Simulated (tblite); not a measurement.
C₇H₁₃GaO: frequency calculation

- system: C₇H₁₃GaO, SMILES C=[C]([GaH2])OCC1CCC1
- method: GFN2-xTB harmonic vibrations, gas phase (tblite 0.8.0)

It belongs to a series of runs on one base structure; here: H on C replaced by cBu.

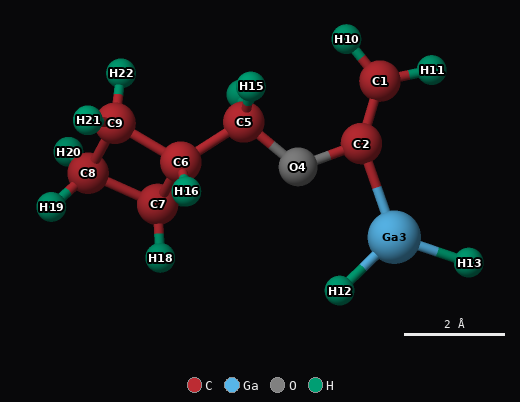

**Figure 1.** The structure as given in the input (ball-and-stick view, seen on its broad side; atoms are numbered from 1 in the order of the input). Sticks mark near contacts.

**Input**
```
{"job": {"kind": "ir", "xc": "GFN2-xTB", "basis": "xTB"}, "charge": 0, "multiplicity": 1}
C      2.986918     1.315698    -0.552806
C      2.566438     0.134936    -0.123138
Ga     3.144729    -1.737299     0.272476
O      1.284523    -0.213916     0.240218
C      0.236403     0.738700     0.151549
C     -1.054745     0.053679     0.562557
C     -1.619051    -0.980542    -0.428515
C     -2.980203    -0.269372    -0.381788
C     -2.343661     0.881271     0.414098
H      2.352042     2.182212    -0.670624
H      4.027203     1.443919    -0.803430
H      2.010047    -2.680143     0.791634
H      4.605773    -2.357661     0.109523
H      0.165387     1.106991    -0.880815
H      0.451995     1.586631     0.816836
H     -0.925521    -0.359496     1.564230
H     -1.139886    -0.931776    -1.404568
H     -1.607216    -2.012156    -0.085857
H     -3.729999    -0.816436     0.185270
H     -3.402099     0.002899    -1.346696
H     -2.841282     1.146707     1.343879
H     -2.198207     1.784539    -0.175666
```

The first line tells a small driver script what to run in tblite; the rest is the geometry in Å.

Machine: 1 CPU thread, shared host.

Launch command:
```bash
OMP_NUM_THREADS=1 python <driver script> task.json out
```

**What the program printed**
```
mode    cm-1     km/mol
  1      32.3      0.01
  2      43.5      0.06
  3      59.1      0.05
  4      78.9      0.44
  5      96.5      0.02
  6     148.7      2.65
  7     170.4      2.36
  8     245.7      5.94
  9     297.7     11.70
 10     315.3     13.05
 11     391.2      9.47
 12     425.9      9.00
 13     439.3     98.65
 14     446.1    171.41
 15     612.6      0.26
 16     701.8      5.91
 17     704.3      7.97
 18     715.0    337.27
 19     799.1      2.06
 20     815.3      0.71
 21     827.9     38.86
 22     913.8      4.44
 23     930.5      5.40
 24     945.4     45.75
 25     996.6      0.06
 26    1018.0     12.74
 27    1041.0      0.49
 28    1041.5      2.65
 29    1100.9     37.30
 30    1106.8    100.23
 31    1130.1      1.83
 32    1161.8      5.93
 33    1183.2      2.46
 34    1187.4      0.22
 35    1219.6      1.48
 36    1236.6      1.42
 37    1248.7      0.31
 38    1254.8      0.62
 39    1263.5      0.29
 40    1304.1      7.27
 41    1343.8      0.37
 42    1392.8      2.13
 43    1470.9      0.11
 44    1474.4      0.09
 45    1480.9      0.37
 46    1495.3      0.24
 47    1524.1    515.82
 48    1645.5    520.28
 49    1669.3    152.53
 50    2878.0     44.74
 51    2899.7     25.63
 52    2972.8     19.99
 53    2998.7      7.67
 54    3006.1      2.86
 55    3017.8     23.00
 56    3020.3     81.05
 57    3022.5     72.32
 58    3028.1     61.94
 59    3052.5     52.49
 60    3101.6     23.22
```

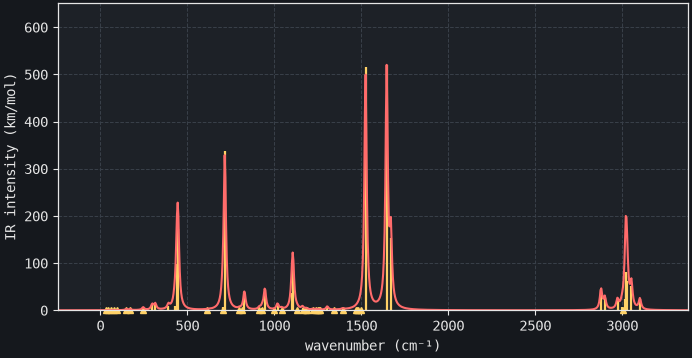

**Figure 2.** Harmonic infrared spectrum, unscaled: sticks (degenerate modes added up, dark ones marked on the axis) with a Lorentzian envelope of 16 cm⁻¹ full width, scaled to the tallest stick. 60 modes from 32 to 3102 cm⁻¹, none imaginary. The strongest line is at 1646 cm⁻¹ (520 km/mol).

**Key numbers**

```csv
quantity,value
outcome,converged
total energy,−729.5428 eV
zero-point energy,108.8570 kcal/mol
wall time,1.7 s
peak memory,0.18 GiB
```

Hardware: one thread of Arm Neoverse N1. The machine was shared with other jobs.
